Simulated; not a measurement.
# Charge states of Pt_Si in SiC

Pt on a Si site (Pt_Si) in SiC (F4̄3m), in a supercell of 54 atoms, by r²SCAN. Formation energies are given with chemical potentials of the pure elements. For Si that is the Si-rich limit. Other conditions shift all charge states alike, by an amount that depends on the compounds of Pt too. The solid line is the lowest formation energy, dotted lines continue each charge state, and the slope is the charge.

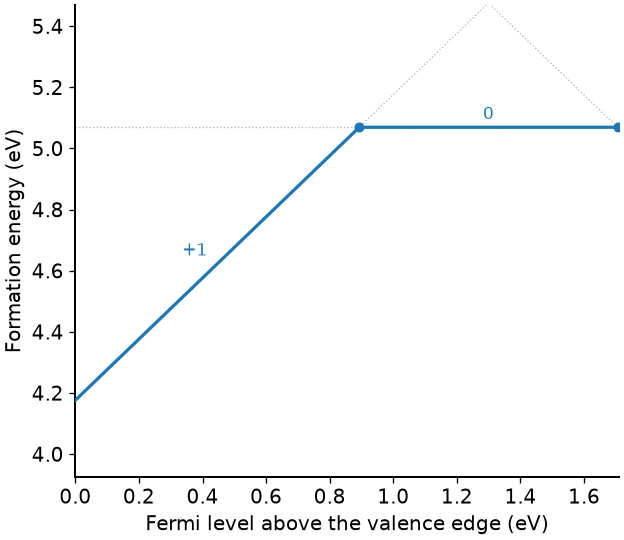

## Read from the plot

1. Which charge state is the lowest with the Fermi level 1.0 eV above the valence edge, and what does the defect cost there?
2. Where is the level ε(+1/0)?

## Answers

1. 0, at 5.07 eV.
2. 0.89 eV above the valence edge, which is 0.82 eV below the conduction edge.

Levels within about 0.2 eV of a band edge can't be told from shallow ones in a cell of 54 atoms. Charge states from +1 to −1 were run. Charged states carry corrections for the periodic images and the potential's zero, of up to 0.57 eV. The gap is 1.71 eV in r²SCAN, as a rule still less than the measured one. Pt is taken from the pure element. If one of its compounds is more stable under these conditions, the defect costs more, by the same amount in every charge state.

Unless a measurement is named, the values are calculated.

Wall times in the study that this comes from, which may hold more runs than are used here, all on 4 threads of Arm Neoverse V2, shared host:

| run | level | formula | atoms | charge | k-mesh | cutoff | runs | wall time |
| --- | --- | --- | --- | --- | --- | --- | --- | --- |
| relaxation of atoms | r2SCAN, spin-polarised | Si26PtC27 | 54 | -1 | 2×2×2 | 500 eV | 1 | 6.1 min |
| relaxation of atoms | r2SCAN | Si26PtC27 | 54 | 0 | 2×2×2 | 500 eV | 1 | 2.1 min |
| relaxation of atoms | r2SCAN, spin-polarised | Si26PtC27 | 54 | +1 | 2×2×2 | 500 eV | 1 | 4.9 min |
| relaxation of atoms | r2SCAN, spin-polarised | Si26PtC27 | 54 | 0 | 2×2×2 | 500 eV | 1 | 8.9 min |
| relaxation of atoms | r2SCAN | SiC | 2 | 0 | 6×6×6 | 500 eV | 1 | 0.96 s |
| SCF and fields at the nuclei, from a saved state | r2SCAN, spin-polarised | Si26PtC27 | 54 | -1 | 2×2×2 | 500 eV | 1 | 46 s |
| SCF, from a saved state | r2SCAN | Si26PtC27 | 54 | 0 | 2×2×2 | 500 eV | 3 | 21 to 33 s each |
| SCF and fields at the nuclei, from a saved state | r2SCAN, spin-polarised | Si26PtC27 | 54 | +1 | 2×2×2 | 500 eV | 1 | 44 s |
| SCF and fields at the nuclei, from a saved state | r2SCAN, spin-polarised | Si26PtC27 | 54 | 0 | 2×2×2 | 500 eV | 1 | 50 s |
| SCF and bands | r2SCAN | SiC | 2 | 0 | 6×6×6 | 500 eV | 1 | 1.6 s |
| place-levels (post-processing) | r2SCAN | Si26PtC27 | 54 | 0 | – | – | 1 | 0.32 s |

Each time is that of one step. Some steps read the files of earlier runs, which need not all be listed here.
